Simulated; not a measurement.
# Collinear magnetic orders of 1 ML Ni on Rh(001), 2 substrate layers

Aim: find out whether 1 ML Ni on Rh(001), 2 substrate layers carries moments, and which collinear order costs least.

Program: an electronic-structure code. Level of theory: PBEsol; plane-wave spin-polarised DFT, collinear, PAW, self-consistent single point; PAW set soft_1. Results are calculated unless marked as measured.

## (1) The starting structure

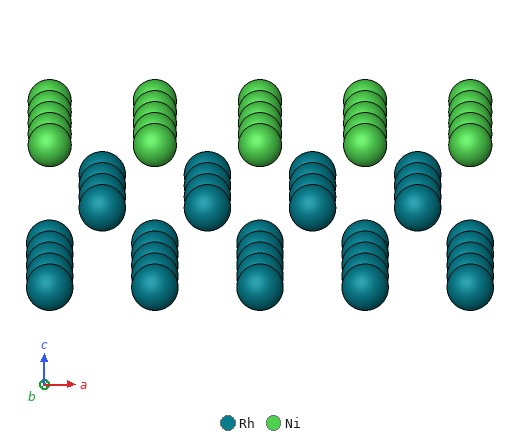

The cell as given, nearly edge on (rhodium blue, nickel green). 4×4×1 cells are drawn. Some periodic images of atoms are drawn too.

The cell holds 3 atoms: 2 Rh and 1 Ni. Cell: a = 2.684 Å, b = 2.684 Å, c = 17.649 Å, α = 90.0°, β = 90.0°, γ = 90.0°. pseudomorphic film on the measured substrate lattice, hard-sphere layer spacings, unrelaxed, 14 A of vacuum. Vacuum lies along c.

## (2) Run 1 (ferro +)

The first start has every moment pointing the same way.

input.yaml reads:

```yaml
crystal:
  lattice:
    - [2.683965, 0.0, 0.0]
    - [0.0, 2.683965, 0.0]
    - [0.0, 0.0, 17.648507]
  atoms:
    - { symbol: Rh, position: [0.0, 0.0, 0.396634] }
    - { symbol: Rh, position: [0.5, 0.5, 0.50417] }
    - { symbol: Ni, position: [0.0, 0.0, 0.603366], spin: 1.0 }
magnetization:
  spin_polarized: true
kpoints:
  mp_grid: { grid: [12, 12, 1] }
hamiltonian:
  xc: pbesol
  pseudopotentials: { kind: paw, paw: { folder: soft_1 }, xc_functional: pbe }
scf:
  occupations: { method: fermi_dirac, width: 0.15 }
  lower_state_search: "off"
checkpoint:
  write: ground.run
  compress: false
  write_wavefunctions: false
  write_every: 100000
```

On the command line:

```bash
$ dft run input.yaml --threads 4 --pin off --max-ram 8192MiB --backend cpu --events-out ev --progress --plain --runs-dir out
```

Numbers of over 12 decimals in the logs are rounded to 6 here.

The program printed:

```text
band count auto-derived: 33 (N_el = 52.0; filled up to band 26; 32 by the electrons, moments and atoms)
Engine: dft, x86_64-unknown-linux-gnu
Pseudopotentials: kind: paw
Pseudopotential: Rh, paw, valence charge 17, recommended cutoff 420 eV (normal), soft_1/Rh.paw
Pseudopotential: Ni, paw, valence charge 18, recommended cutoff 420 eV (normal), soft_1/Ni.paw
Functional definition: PBEsol
  exchange = pbesol_x
  correlation = pbesol_c
Crystal: 3 atoms, lattice volume = 127.134 Å³
Basis set: ecut = 420 eV, 2495 PW (Γ)
Bands: 33, of which v1, the nominal top of the filled ones, is band 26 counted from 1 (25 counted from 0)
Symmetry: 8 space group operations
Space group: P4mm (ITA 99), of the structure as read, at distance tolerance 5.0e-5 Å
Magnetic group: BNS 99.163 (UNI 823), of the structure as read, at distance tolerance 5.0e-5 Å
k-points: 28 of 144
Non-local potential: Rh, projectors of the file, l = 0: 3, l = 1: 2, l = 2: 2, l = 3: 1
Non-local potential: Ni, projectors of the file, l = 0: 3, l = 1: 2, l = 2: 3, l = 3: 1
PAW form: soft (Blöchl's): semilocal exchange-correlation on the pseudo side does not see the compensation charge
PAW frozen core: Rh, regenerated for the run's functional, and the local potential with it (the file was generated under x = pbe(κ = 0.804, μ = 0.219515), c = pbe(β = 0.066725))
PAW frozen core: Ni, regenerated for the run's functional, and the local potential with it (the file was generated under x = pbe(κ = 0.804, μ = 0.219515), c = pbe(β = 0.066725))
PAW one-centre angular grid: Rh, 590 points (default); XC on 64 Gauss nodes
PAW one-centre angular grid: Ni, 590 points (default); XC on 64 Gauss nodes
Initial density: superposition of atomic densities (neutral atoms: chi_scale 0, normalization atom)
Starting moments: Σ|m| = 1 μB on 1 of 3 sites
Initial wavefunctions: pseudopotential atomic-orbital guess
Functional: x = pbesol(κ = 0.804, μ = 0.123457), c = pbesol(β = 0.046)
SCF iter   1: F=—  HF=-18484.307226 eV  |F-HF|=—  |Δ(HF+E_count)|=         —  Δρ=1.11e-1 (↑5.06e-2 ↓1.11e-1)  dr2=7.12e1  dr2_m=1.63e0  M=0.073 μB ∫|m|=0.131 μB  β_m=0.30  ethr=3.10e-3  ⟨swp⟩=8.7  Hψ=9247  notcnv=0
preconditioner: auto → LDOS  [metal: Δε(μ)=0.012 eV  Ē_g=7.209 eV  σ=0.150 eV  W_gap=0.02  n_scr=16 (ndim 8)  ℏωp=17.4 eV  f_vac=0.594  D(μ)=3.56/eV (n_scr^D=12)]
spin=Collinear: LDOS preconditioning applied to the charge; magnetization (m = ρ↑ − ρ↓) channel mixes plain (no charge-response kernel on spin).
SCF iter   2: F=—  HF=-18480.578729 eV  |F-HF|=—  |Δ(HF+E_count)|=    3.73e0  Δρ=2.30e-2 (↑2.30e-2 ↓1.86e-2)  dr2=2.55e0  dr2_m=3.34e-2  M=0.607 μB ∫|m|=0.685 μB  β_m=0.30  ethr=3.10e-3  ⟨swp⟩=3.3  Hψ=4454  notcnv=0  defer=4
SCF iter   3: F=—  HF=-18480.159742 eV  |F-HF|=—  |Δ(HF+E_count)|=   4.19e-1  Δρ=9.48e-3 (↑6.35e-3 ↓9.48e-3)  dr2=3.59e-1  dr2_m=2.18e-2  M=0.620 μB ∫|m|=0.691 μB  β_m=0.30  ethr=3.10e-3  ⟨swp⟩=2.0  Hψ=3317  notcnv=0  defer=4
SCF iter   4: F=—  HF=-18480.149282 eV  |F-HF|=—  |Δ(HF+E_count)|=   1.05e-2  Δρ=1.20e-2 (↑8.11e-3 ↓1.20e-2)  dr2=8.69e-1  dr2_m=1.11e-2  M=0.745 μB ∫|m|=0.822 μB  β_m=1.00  ethr=6.91e-4  ⟨swp⟩=1.9  Hψ=2371  notcnv=0  defer=4
SCF iter   5: F=—  HF=-18480.166882 eV  |F-HF|=—  |Δ(HF+E_count)|=   1.76e-2  Δρ=1.82e-2 (↑4.83e-3 ↓1.82e-2)  dr2=1.31e0  dr2_m=6.26e-2  M=0.614 μB ∫|m|=0.702 μB  β_m=0.30  ethr=6.91e-4  ⟨swp⟩=2.0  Hψ=2333  notcnv=0  defer=5
SCF iter   6: F=—  HF=-18480.147425 eV  |F-HF|=—  |Δ(HF+E_count)|=   1.95e-2  Δρ=4.57e-3 (↑9.81e-4 ↓4.57e-3)  dr2=4.60e-2  dr2_m=5.99e-3  M=0.684 μB ∫|m|=0.771 μB  β_m=1.00  ethr=6.91e-4  ⟨swp⟩=1.9  Hψ=2355  notcnv=0  defer=5
SCF iter   7: F=—  HF=-18480.149048 eV  |F-HF|=—  |Δ(HF+E_count)|=   1.62e-3  Δρ=3.29e-3 (↑1.08e-3 ↓3.29e-3)  dr2=4.22e-2  dr2_m=2.24e-3  M=0.727 μB ∫|m|=0.815 μB  β_m=1.00  ethr=8.84e-5  ⟨swp⟩=1.8  Hψ=2269  notcnv=0  defer=5
SCF iter   8: F=—  HF=-18480.148415 eV  |F-HF|=—  |Δ(HF+E_count)|=   6.33e-4  Δρ=8.84e-4 (↑4.49e-4 ↓8.84e-4)  dr2=7.94e-4  dr2_m=4.65e-4  M=0.727 μB ∫|m|=0.814 μB  β_m=0.30  ethr=8.11e-5  ⟨swp⟩=1.6  Hψ=1951  notcnv=0  defer=5
SCF iter   9: F=—  HF=-18480.148810 eV  |F-HF|=—  |Δ(HF+E_count)|=   3.95e-4  Δρ=1.26e-3 (↑2.51e-4 ↓1.26e-3)  dr2=3.70e-3  dr2_m=4.87e-4  M=0.728 μB ∫|m|=0.814 μB  β_m=0.30  ethr=1.53e-6  ⟨swp⟩=2.1  Hψ=2583  notcnv=0  defer=5
Mixer restart at iter 9: flushing history
spin-set hold released at iteration 9 (site moments contracting): the magnetisation degrees of freedom join the quasi-Newton model from the next iteration; the mixer history was flushed
[...]
SCF iter  13: F=—  HF=-18480.149288 eV  |F-HF|=—  |Δ(HF+E_count)|=   1.03e-4  Δρ=1.71e-4 (↑1.71e-4 ↓1.51e-4)  dr2=1.95e-5  dr2_m=2.70e-5  M=0.774 μB ∫|m|=0.848 μB  β_m=0.90  ethr=4.25e-8  ⟨swp⟩=2.3  Hψ=3343  notcnv=0  defer=6
SCF iter  14: F=—  HF=-18480.149308 eV  |F-HF|=—  |Δ(HF+E_count)|=   1.98e-5  Δρ=2.50e-4 (↑6.95e-5 ↓2.50e-4)  dr2=7.54e-5  dr2_m=1.94e-5  M=0.786 μB ∫|m|=0.859 μB  β_m=0.47  ethr=3.75e-8  ⟨swp⟩=2.0  Hψ=3314  notcnv=0  defer=6
SCF iter  15: F=—  HF=-18480.149298 eV  |F-HF|=—  |Δ(HF+E_count)|=   9.23e-6  Δρ=1.16e-4 (↑4.93e-5 ↓1.16e-4)  dr2=2.71e-5  dr2_m=4.11e-6  M=0.794 μB ∫|m|=0.866 μB  β_m=0.82  ethr=3.75e-8  ⟨swp⟩=2.5  Hψ=3475  notcnv=0  defer=6
SCF iter  16: F=—  HF=-18480.149311 eV  |F-HF|=—  |Δ(HF+E_count)|=   1.25e-5  Δρ=6.69e-5 (↑6.29e-5 ↓6.69e-5)  dr2=1.21e-5  dr2_m=9.91e-7  M=0.804 μB ∫|m|=0.875 μB  β_m=0.74  ethr=3.75e-8  ⟨swp⟩=2.0  Hψ=2475  notcnv=0  defer=6
SCF iter  17: F=—  HF=-18480.149310 eV  |F-HF|=—  |Δ(HF+E_count)|=   5.69e-7  Δρ=2.70e-5 (↑2.70e-5 ↓1.27e-5)  dr2=1.22e-6  dr2_m=3.05e-7  M=0.805 μB ∫|m|=0.876 μB  β_m=0.69  ethr=2.33e-8  ⟨swp⟩=2.1  Hψ=2581  notcnv=0  defer=6
SCF iter  18: F=—  HF=-18480.149310 eV  |F-HF|=—  |Δ(HF+E_count)|=   2.07e-7  Δρ=1.77e-5 (↑8.82e-6 ↓1.77e-5)  dr2=1.24e-6  dr2_m=8.98e-8  M=0.806 μB ∫|m|=0.877 μB  β_m=0.82  ethr=2.35e-9  ⟨swp⟩=2.5  Hψ=2956  notcnv=0  defer=6
SCF iter  19: F=—  HF=-18480.149311 eV  |F-HF|=—  |Δ(HF+E_count)|=   3.35e-7  Δρ=1.41e-5 (↑8.41e-6 ↓1.41e-5)  dr2=5.74e-7  dr2_m=2.84e-8  M=0.806 μB ∫|m|=0.877 μB  β_m=0.83  ethr=2.35e-9  ⟨swp⟩=1.0  Hψ=1845  notcnv=0  defer=6
iter 20 did not close the SCF: its close was put off for a magnetic moment that had not settled (scf_convergence_deferred on its scf_iter line)
SCF iter  20: F=-18480.149311 eV  HF=-18480.149311 eV  |F-HF|=6.01e-8  |Δ(HF+E_count)|=   2.99e-9  Δρ=3.63e-6 (↑3.63e-6 ↓2.92e-6)  dr2=8.26e-8  dr2_m=7.34e-9  M=0.806 μB ∫|m|=0.877 μB  β_m=0.75  ethr=1.92e-10  ⟨swp⟩=2.0  Hψ=5292  notcnv=0
SCF iter  21: F=-18480.149311 eV  HF=-18480.149311 eV  |F-HF|=7.07e-9  |Δ(HF+E_count)|=   8.82e-9  Δρ=1.40e-6 (↑1.08e-6 ↓1.40e-6)  dr2=9.50e-9  dr2_m=7.07e-10  M=0.805 μB ∫|m|=0.877 μB  ethr=1.59e-10  ⟨swp⟩=1.0  Hψ=4716  notcnv=0
SCF 1 converged in 21 iterations: F = -18480.149311 eV  dr2 = 9.50e-9
  greatest PAW one-centre occupation: 1.001 electrons in one spin orbital (limit 2), on the Ni atom at site 2 (counted from 0), in its partial waves of l = 1
SCF converged after 21 iterations
Magnetization: 0.8052 μB (26.4026 up, 25.5974 down)
Absolute magnetization: 0.8787 μB (∫|ρ↑−ρ↓|, with the PAW one-centre terms)
Spin contamination: 0.0487 ħ² per cell (⟨S²⟩ above its minimum at these occupations)
Per-site moments (μB) at R_I (Å): [(0.012514, 1.107136), (0.223525, 1.065069), (0.566268, 1.065069)]
Free energy (F): -18480.149311 eV
Harris-Foulkes:  -18480.149311 eV  (|F-HF|=7.07e-9)
Internal energy: -18479.708415 eV  (E = F + TS)
E sigma→0 (E₀):  -18479.928863 eV
Entropy (-TS):   -0.440896 eV (-146.965 meV/atom)
Fermi energy:    2.927940 eV
--- Per-component energies (eV) ---
  E_band       = -1364.898531
  E_kinetic    = 1407.302826
  E_local      = -54932.145816  (includes V_loc(G=0)·N_el)
  E_nonlocal   = 491.044144
  E_hartree    = 26747.306905
  E_xc         = -507.743394
  E_vxc        = -643.081655  (∫ρ·V_xc dr)
  E_paw        = -8706.244010  (= ΣΔE_a)
  E_vpaw       = -1182.634407  (= ΣTr[D̂ρ^β])
  E_aug_tail   = 0.000881  (compensation charges beyond the density's cutoff)
  E_ewald      = 17020.020359
  E_core_change = 0.749690  (= ΣΔE_core)
  E_smearing   = -0.440896  (= −TS)
  E_closure    = -0.000000  (closes the sum)
  Σ components = -18480.149311   (vs F -18480.149311, Δ=0.00e0)
```

The job ended after 4.9 s (4 threads of AMD EPYC 9R14 (Zen 4), shared host; peak memory 0.52 GiB).

Reading the cycles: dr2 is the Hartree energy of the density residual (eV), the measure of convergence; HF is the Harris–Foulkes estimate of the energy, which meets the free energy F at convergence.

Site moment by atom:

```
atom  site moment (μB)
 Rh1             0.013
 Rh2             0.224
 Ni3             0.566
```

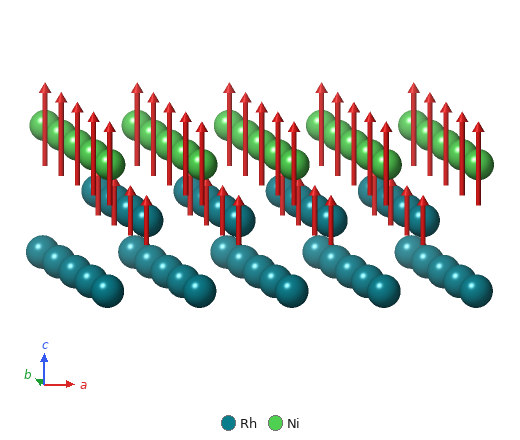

Site moment as arrows, the longest 0.566 μB. Up and down stand for the sign. Arrows give size and sign along the axis of quantisation, drawn up and down the page. Each arrow also spans its atom, so small moments look longer than they are. 4×4×1 cells are drawn. Some periodic images of atoms are drawn too.

The run ends ferromagnetic, with moments up to 0.566 μB.

## (3) Order 2, typed as antiferro q=(1/2,1/2,0) +−

Wavevectors q are in fractions of the reciprocal vectors of the first cell as typed.

Now an order with opposed moments, at the same cutoff and smearing.

The cell is doubled to 6 atoms to hold this order.

input.yaml, the sections that differ from step 2:

```yaml
crystal:
  lattice:
    - [5.36793, 0.0, 0.0]
    - [2.683965, 2.683965, 0.0]
    - [0.0, 0.0, 17.648507]
  atoms:
    - { symbol: Rh, position: [0.0, 0.0, 0.396634] }
    - { symbol: Rh, position: [0.5, 0.0, 0.396634] }
    - { symbol: Rh, position: [0.0, 0.5, 0.50417] }
    - { symbol: Rh, position: [0.5, 0.5, 0.50417] }
    - { symbol: Ni, position: [0.0, 0.0, 0.603366], spin: 1.0 }
    - { symbol: Ni, position: [0.5, 0.0, 0.603366], spin: -1.0 }
kpoints:
  mp_grid: { grid: [6, 12, 1] }
# magnetization, hamiltonian, scf, checkpoint: as in step 2
```

The program printed:

```text
[...]
Crystal: 6 atoms, lattice volume = 254.268 Å³
Basis set: ecut = 420 eV, 4955 PW (Γ)
Bands: 66, of which v1, the nominal top of the filled ones, is band 52 counted from 1 (51 counted from 0)
[... 1 set-up line as in the run before ...]
[...]
k-points: 16 of 72
[...]
Starting moments: Σ|m| = 2 μB on 2 of 6 sites
Starting magnetic order: antiferromagnet; a translation exchanges its spin sublattices: spin-degenerate at every k-point
[...]
SCF iter   1: F=—  HF=-36968.629033 eV  |F-HF|=—  |Δ(HF+E_count)|=         —  Δρ=8.61e-2 (↑8.61e-2 ↓8.61e-2)  dr2=1.42e2  dr2_m=3.20e0  M=0.000 μB ∫|m|=0.227 μB  β_m=0.30  ethr=3.10e-3  ⟨swp⟩=9.1  Hψ=4985  notcnv=0  defer=10
[...]
SCF iter  26: F=-36960.288392 eV  HF=-36960.288392 eV  |F-HF|=2.26e-10  |Δ(HF+E_count)|=   1.10e-9  Δρ=2.66e-7 (↑2.66e-7 ↓2.14e-7)  dr2=6.09e-10  dr2_m=6.73e-11  M=0.000 μB ∫|m|=0.000 μB  ethr=1.09e-12  ⟨swp⟩=1.3  Hψ=3370  notcnv=0
WARN: the starting moments were not kept: the SCF closed with an absolute magnetisation of 9.2e-5 μB, where they sum to 2 μB in size (2 sites). That is at most 0.1 of that sum. Measured as dr2_m measures the in/out step, that magnetisation stands 1.9e-9 eV from none, at or under the dr2_threshold of 1.0e-7 eV: it is no larger than a step whose dr2_m would equal this threshold. The system may hold no moment; this SCF  [...]
SCF 1 converged in 26 iterations: F = -36960.288392 eV  dr2 = 6.09e-10
[...]
SCF converged after 26 iterations
Magnetization: 0.0000 μB (52.0000 up, 52.0000 down)
Absolute magnetization: 0.0001 μB (∫|ρ↑−ρ↓|, with the PAW one-centre terms)
[...]
Per-site moments (μB) at R_I (Å): [(3.832033517935186e-5, 1.107136), (-3.832033517935187e-5, 1.107136), (-3.0529501850725326e-16, 1.065069), (3.0529536627490463e-16, 1.065069), (5.960236237891851e-7, 1.065069), (-5.960236237891852e-7, 1.065069)]
Free energy (F): -36960.288392 eV
[...]
Internal energy: -36959.360327 eV  (E = F + TS)
E sigma→0 (E₀):  -36959.824359 eV
Entropy (-TS):   -0.928065 eV (-154.677 meV/atom)
Fermi energy:    2.911406 eV
[...]
```

It took 7.3 s on 4 threads; peak memory 0.88 GiB.

The site moment vanishes on all atoms.

The run ends non-magnetic by the rule used here (no moment over 0.15 μB; the largest is 0.000), 1.70 meV an atom above the first run in free energy.

## (4) Order 3, typed as antiferro q=(0,1/2,0) +−

A self-consistent run from these starting moments shows which magnetic state they lead to.

The cell is doubled to 6 atoms to hold this order.

This run holds the same structure in another cell (a 5.368 → 2.684 Å, b 3.796 → 5.368 Å, γ 45.0 → 90.0°).

input.yaml, the sections that differ from step 3:

```yaml
crystal:
  lattice:
    - [2.683965, 0.0, 0.0]
    - [0.0, 5.36793, 0.0]
    - [0.0, 0.0, 17.648507]
  atoms:
    - { symbol: Rh, position: [0.0, 0.0, 0.396634] }
    - { symbol: Rh, position: [0.0, 0.5, 0.396634] }
    - { symbol: Rh, position: [0.5, 0.25, 0.50417] }
    - { symbol: Rh, position: [0.5, 0.75, 0.50417] }
    - { symbol: Ni, position: [0.0, 0.0, 0.603366], spin: 1.0 }
    - { symbol: Ni, position: [0.0, 0.5, 0.603366], spin: -1.0 }
kpoints:
  mp_grid: { grid: [12, 6, 1] }
# magnetization, hamiltonian, scf, checkpoint: as in step 3
```

The program printed:

```text
[...]
Crystal: 6 atoms, lattice volume = 254.268 Å³
Basis set: ecut = 420 eV, 4955 PW (Γ)
Bands: 66, of which v1, the nominal top of the filled ones, is band 52 counted from 1 (51 counted from 0)
Symmetry: 4 space group operations
[...]
k-points: 28 of 72
[...]
Starting moments: Σ|m| = 2 μB on 2 of 6 sites
[...]
Per-site moments (μB) at R_I (Å): [(-1.3641113827464507e-6, 1.107136), (1.3641113827464505e-6, 1.107136), (-1.9158297133337683e-15, 1.065069), (1.9158299124336168e-15, 1.065069), (2.4682202066098038e-5, 1.065069), (-2.4682202066098034e-5, 1.065069)]
Free energy (F): -36960.288370 eV
[...]
Internal energy: -36959.360305 eV  (E = F + TS)
E sigma→0 (E₀):  -36959.824338 eV
Entropy (-TS):   -0.928065 eV (-154.678 meV/atom)
Fermi energy:    2.911421 eV
[...]
[key lines of the parts left out:]
SCF converged after 48 iterations
Magnetization: 0.0000 μB (52.0000 up, 52.0000 down)
```

Wall time 22 s (4 threads); peak memory 0.98 GiB; 84 s of CPU time.

The site moment vanishes on all atoms.

The run ends non-magnetic by the rule used here (no moment over 0.15 μB; the largest is 0.000), 1.71 meV an atom above the first run in free energy.

## (5) Ranking

Lowest of the starts tried; no proof of the ground state; «order kept» is no where a typed moment turned over or fell under 0.15 μB. Ranking, by row:

```
               typed order    final state  order kept  energy over the lowest (meV an atom)  energy (meV a magnetic atom)  largest moment (μB)  net moment (μB a cell)  atoms
                   ferro +  ferromagnetic         yes                                     0                             0                0.566                   0.805      3
antiferro q=(1/2,1/2,0) +-   non-magnetic          no                                 1.705                         5.115                    0                       0      6
  antiferro q=(0,1/2,0) +-   non-magnetic          no                                 1.709                         5.126                    0                       0      6
```

## (6) Outcome

```json
{
 "lowest state found": "ferromagnetic (typed ferro +)",
 "largest site moment in that state": "0.566 μB",
 "net moment a cell in that state": "0.81 μB",
 "next state": "non-magnetic, 5.11 meV a magnetic atom higher"
}
```

In words: Of the runs that finished, the ferromagnetic state from the start «ferro +» lies lowest, with moments up to 0.566 μB, 5.1 meV a magnetic atom below the next, a non-magnetic state. That difference is the free energy gained by forming the moments at this smearing; at zero width it is larger. 2 of 3 starts lost or turned typed moments, so their energies belong to the state reached, not the one typed. These are free energies at a smearing of 0.15 eV; extrapolated to zero width the step to the next state is 16.7 meV a magnetic atom.

What this leaves open: Only free energies at a smearing of 0.15 eV are compared; with states at the Fermi level the differences shift at zero width. Only 2 distinct end states were reached, which is no proof of the ground state: further patterns and wavevectors are not in the ranking. The program's own search for lower states was off in the run that this rests on.

[Logs and program files are shortened in this print: banners, set-up blocks, solver, clock and traceback lines can be left out without a mark of their own.]

[Logs are printed without paths, hosts, clocks, repeated set-up lines and the standing remarks that a program may print on its own settings, such as how far it seeks lower states.]

[Hosts, paths, dates, database ids (printed as entryN), source tags and the programs' standing remarks are cut or masked in the printed files.]

[Where a cell is said to come from a database of computed structures, the database is the Materials Project.]
